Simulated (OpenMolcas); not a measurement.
# Excited-state calculation of BBr$_{2}$Cl (part 1 of 4)

BBr$_{2}$Cl, SMILES ClB(Br)Br, computed with CASPT2/ANO-RCC-VDZP, DKH2 (OpenMolcas 26.06).

The geometry comes from this level: PBE0-D4/def2-TZVP.

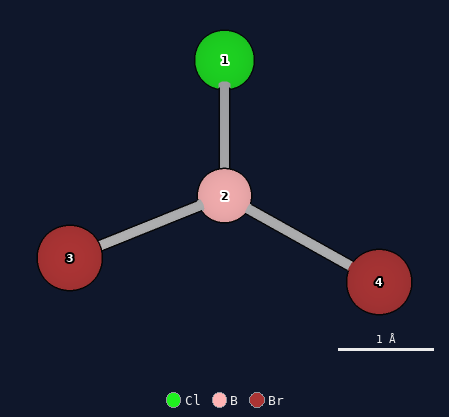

Figure 1. The structure as given in the input (ball-and-stick view, seen at a tilt; atoms are numbered from 1 in the order of the input). Bond lengths as drawn: B–Br 1.90 Å and B–Cl 1.73 Å.

**Input file**
```
* BBr2Cl CASPT2
>>> EXPORT MOLCAS_PRINT=2

&GATEWAY
  COORD
  4
  angstrom
  Cl      -0.203300      -1.644940       0.633550
  B       -0.004820      -0.039040       0.015030
  Br       1.283490       1.123730       0.785650
  Br      -1.075360       0.560270      -1.434250
  BASIS=ANO-RCC-VDZP
  GROUP=NoSym
  RICD

&SEWARD

&RASSCF
  FILEORB=$CurrDir/step2.RasOrb
  SPIN=1
  NACTEL=4 0 0
  INACTIVE=44
  RAS2=4
  CIROOT=3 3 1
  ORBLISTING=Nothing
  ORBAPPEAR=Compact

&CASPT2
  MULTISTATE=all
  IMAGINARY=0.2

&RASSI
  NROFJOBIPHS=1 all
  IPHNAMES
  JOBMIX
  EJOB
```

Run on 1 thread of Arm Neoverse V1, 24 GiB of memory available, shared host.

Launch command:
```bash
export MOLCAS_MEM=1860
pymolcas step3.inp > step3.log
```

**Output**
```
--- Start Module: gateway ---

                                              &GATEWAY

                       available to each process: 1.9 GB of memory, 1 thread

++    Symmetry information:
      ---------------------

                    Character Table for C1

                             E
                    a        1  x, y, xy, Rz, z, xz, Ry, yz, Rx, I
--

++    Basis set information:
      ----------------------

      Basis set label: CL.ANO-RCC...4S3P1D.

      Electronic valence basis set:
      ------------------
      Associated Effective Charge  17.000000 au
      Associated Actual Charge     17.000000 au
      Nuclear Model: Point charge

      Shell  nPrim  nBasis  Cartesian Spherical Contaminant
         s      17       4        X
         p      12       3        X
         d       5       1                 X

      Basis set label: B.ANO-RCC...3S2P1D.

      Electronic valence basis set:
      ------------------
      Associated Effective Charge   5.000000 au
      Associated Actual Charge      5.000000 au
      Nuclear Model: Point charge

      Shell  nPrim  nBasis  Cartesian Spherical Contaminant
         s      14       3        X
         p       9       2        X
         d       5       1                 X

      Basis set label: BR.ANO-RCC...5S4P2D.

      Electronic valence basis set:
      ------------------
      Associated Effective Charge  35.000000 au
      Associated Actual Charge     35.000000 au
      Nuclear Model: Point charge

      Shell  nPrim  nBasis  Cartesian Spherical Contaminant
         s      20       5        X
         p      17       4        X
         d      11       2                 X
--

++    Molecular structure info:
      -------------------------

                    ************************************************
                    **** Cartesian Coordinates / bohr, angstrom ****
                    ************************************************

     Center  Label                x              y              z                     x              y              z
        1      CL1             -0.384181      -3.108486       1.197236             -0.203300      -1.644940       0.633550
        2      B2              -0.009108      -0.073775       0.028403             -0.004820      -0.039040       0.015030
        3      BR3              2.425445       2.123542       1.484663              1.283490       1.123730       0.785650
        4      BR4             -2.032136       1.058757      -2.710340             -1.075360       0.560270      -1.434250

                    ***************************************
                    *    InterNuclear Distances / bohr    *
                    ***************************************

               1 CL1           2 B2            3 BR3           4 BR4
    1 CL1      0.000000
    2 B2       3.273580        0.000000
    3 BR3      5.945648        3.588307        0.000000
    4 BR4      5.945655        3.588311        6.213038        0.000000

                    *******************************************
                    *    InterNuclear Distances / angstrom    *
                    *******************************************

               1 CL1           2 B2            3 BR3           4 BR4
    1 CL1      0.000000
    2 B2       1.732304        0.000000
    3 BR3      3.146301        1.898850        0.000000
    4 BR4      3.146305        1.898853        3.287798        0.000000
--

            Nuclear Potential Energy            520.81673699 au

--- Stop Module: gateway /rc=_RC_ALL_IS_WELL_ ---
--- Module gateway spent 2 seconds ---

--- Start Module: seward ---

                                              &SEWARD

                       available to each process: 1.9 GB of memory, 1 thread

               SEWARD will generate:
                  Multipole Moment integrals up to order  2
                  Kinetic Energy integrals
                  Nuclear Attraction integrals (point charge)
                  One-Electron Hamiltonian integrals
                  Velocity integrals
                  Relativistic Douglas-Kroll-Hess integrals:
                    - Parametrization         : EXP
                    - DKH order of Hamiltonian: 2
                    - DKH order of Properties : 0
                         - multipole moment operators
                         - electric potential operators
                         - contact operators
                  Orbital angular momentum around (  0.0859   0.6949  -0.2676 )
                  Velocity quadrupole around (  0.0859   0.6949  -0.2676 )
                  Atomic mean-field integrals
                  RI decomposed two-electron repulsion integrals stored Cholesky style
                   - acCD auxiliary basis
                   - CD Threshold:   1.00E-04

                   Integrals are discarded if absolute value <: 1.00E-14
                   Integral cutoff threshold is set to       <: 1.00E-16

            Nuclear Potential Energy            520.81673699 au

      Basis set specifications :
      Symmetry species         a
      Basis functions           86

--- Stop Module: seward /rc=_RC_ALL_IS_WELL_ ---
--- Module seward spent 3 seconds ---

--- Start Module: rasscf ---

                                              &RASSCF

                       available to each process: 1.9 GB of memory, 1 thread

      Header of the ONEINT file:
      --------------------------

      OrdInt status: non-squared

      Cartesian coordinates in angstrom:
      -----------------------------------------------------
      No.  Label        X            Y            Z
      -----------------------------------------------------
       1   CL1       -0.20330000  -1.64494000   0.63355000
       2   B2        -0.00482000  -0.03904000   0.01503000
       3   BR3        1.28349000   1.12373000   0.78565000
       4   BR4       -1.07536000   0.56027000  -1.43425000
      -----------------------------------------------------
      Nuclear repulsion energy =  520.81673699

++    Wave function specifications:
      -----------------------------

      Number of closed shell electrons          88
      Number of electrons in active shells       4
      Max number of holes in RAS1 space          0
      Max nr of electrons in RAS3 space          0
      Number of inactive orbitals               44
      Number of active orbitals                  4
      Number of secondary orbitals              38
      Spin quantum number                      0.0
      State symmetry                             1
--

++    Orbital specifications:
      -----------------------

      Symmetry species                           1
                                                 a
      Frozen orbitals                            0
      Inactive orbitals                         44
      Active orbitals                            4
      RAS1 orbitals                              0
      RAS2 orbitals                              4
      RAS3 orbitals                              0
      Secondary orbitals                        38
      Deleted orbitals                           0
      Number of basis functions                 86
--

++    CI expansion specifications:
      ----------------------------

      Number of CSFs                            20
      Number of spin combinations               21
      Number of determinants                    36
      Number of root(s) required                 3
      Root chosen for geometry opt.              3
      CI roots used                              1     2     3
      weights                                0.333 0.333 0.333
      highest root included in the CI            3
      max. size of the explicit Hamiltonian     20
--

++    Optimization specifications:
      ----------------------------

      RASSCF algorithm: LK RI/DF
      Maximum number of macro iterations       200
      Maximum number of SX iterations          100
      Threshold for RASSCF energy            1.000E-08
      Threshold for max MO rotation          1.000E-01
      Threshold for max BLB element          1.000E-04
      Level shift parameter                  5.000E-01
      Make Quasi-Newton update
--

      The MO-coefficients are taken from the file:
      step2.RasOrb
      Title: RASSCF average (pseudo-natural) orbitals

      Total molecular charge    0.00

      ************************************************************************************************************************
      *                                            Wave function control section                                             *
      ************************************************************************************************************************

                                         RASSCF iterations: Energy and convergence statistics
                                         ----------------------------------------------------

          iter iter root      energy       change     param      element    value   shift minimum  type update hh:mm:ss
 Nr of preliminary CI iterations:   1
      Total energies have been shifted. Add                -5000.00 au
        1   1    3    0  -694.21946139    0.00E+00   1.73E-05   40  48 1  2.78E-06   0.37   0.00    SX    NO    0:00:00
        2   1    3    0  -694.21946139   -1.86E-10   9.67E-06   40  48 1  1.37E-06   0.37   0.00    SX    NO    0:00:00
        3   1    3    0  -694.21946139   -4.37E-11   6.28E-06   40  48 1  7.98E-07   0.37   0.00    SX    NO    0:00:00
        4   1    3    0  -694.21946139    8.19E-12   4.62E-06   40  48 1  4.83E-07   0.37   0.00    SX    NO    0:00:00
      Convergence after  4 iterations
        5   1    3    0  -694.21946139   -8.19E-12   4.62E-06   43  45 1 -3.66E-07   0.37   0.00    SX    NO    0:00:00

      ************************************************************************************************************************
                                                      Wave function printout:
                       occupation of active orbitals, and spin coupling of open shells (u,d: Spin up or down)
      ************************************************************************************************************************

      Note: transformation to natural orbitals
      has been made, which may change the order of the CSFs.

      printout of CI-coefficients larger than  0.05 for root  1
      energy=   -5694.366711
      conf/sym  1111     Coeff  Weight
             1  2200  -0.96389 0.92908
             3  2u0d   0.07754 0.00601
             4  u2d0  -0.24646 0.06074

      printout of CI-coefficients larger than  0.05 for root  2
      energy=   -5694.165956
      conf/sym  1111     Coeff  Weight
             2  2ud0   0.99795 0.99591
             7  20ud   0.06240 0.00389

      printout of CI-coefficients larger than  0.05 for root  3
      energy=   -5694.125717
      conf/sym  1111     Coeff  Weight
             1  2200   0.23790 0.05660
             3  2u0d  -0.12376 0.01532
             4  u2d0  -0.96107 0.92365

      Natural orbitals and occupation numbers for root  1
      sym 1:   1.991683   1.992019   0.008269   0.008028

      Natural orbitals and occupation numbers for root  2
      sym 1:   1.999763   0.999921   1.000113   0.000203

      Natural orbitals and occupation numbers for root  3
      sym 1:   1.329299   1.979176   0.670903   0.020622

      ************************************************************************************************************************
      *                                                    Final results                                                     *
      ************************************************************************************************************************

++    Final optimization conditions:
      ------------------------------

      Average CI energy                           -5694.21946139
      RASSCF energy for state  3                  -5694.12571689
      Super-CI energy                                -0.00000000
      RASSCF energy change                           -0.00000000
      Max change in MO coefficients              -5.013E-06
      Max non-diagonal density matrix element     4.620E-06
      Maximum BLB matrix element                 -3.664E-07
      (orbital pair  43,  45 in symmetry   1)
      Norm of electronic gradient            8.013E-02
--

      Final state energy(ies):
      ------------------------

::    RASSCF root number  1 Total energy:  -5694.36671129
::    RASSCF root number  2 Total energy:  -5694.16595598
::    RASSCF root number  3 Total energy:  -5694.12571689
      Von Neumann Entropy (Root   1) =  0.07642

      Mulliken population analysis for root number:  1
      -----------------------------------------------

++    Molecular charges:
      ------------------

      Mulliken charges per centre
      ---------------------------

                CL1     B2      BR3     BR4
      Total   17.1697  4.4909 35.1704 35.1690

      N-E     -0.1697  0.5091 -0.1704 -0.1690

      Total electronic charge=   92.000000

      Total            charge=   -0.000000
--

      Expectation values of various properties for root number:  1
      -----------------------------------------------------------

++    Molecular properties:
      ---------------------

      Charge (e):
                      =   -0.0000
      Dipole Moment (debye):
      Origin of the operator (angstrom)=    0.0454    0.3677   -0.1416
                   X= -1.2163E-01               Y= -2.1603E-01               Z= -1.7892E-02           Total=  2.4857E-01
      Quadrupole Moment (debye*angstrom):
      Origin of the operator (angstrom)=    0.0454    0.3677   -0.1416
                  XX= -5.5228E+01              XY= -1.0608E+00              XZ= -3.7937E-01              YY= -5.6715E+01
                  YZ=  8.9301E-02              ZZ= -5.4807E+01
      In traceless form (debye*angstrom)
                  XX=  5.3280E-01              XY= -1.5911E+00              XZ= -5.6906E-01              YY= -1.6975E+00
                  YZ=  1.3395E-01              ZZ=  1.1647E+00
--

      LoProp population analysis for root number:  1
      -----------------------------------------------

++    LoProp analysis:
      ----------------

++    Static properties:
      ------------------

      LoProp Charges per center

                   CL1      B2       BR3      BR4
      Nuclear     17.0000   5.0000  35.0000  35.0000
      Electronic -17.0859  -4.7585 -35.0829 -35.0727

      Total       -0.0859   0.2415  -0.0829  -0.0727
--

      Natural Bond Order analysis for root number:  1
```

Timing: the OpenMolcas run behind this (4 atoms in its input) took 13 s of wall time on one thread of Arm Neoverse V1. The machine was shared with other jobs, which can slow a run.
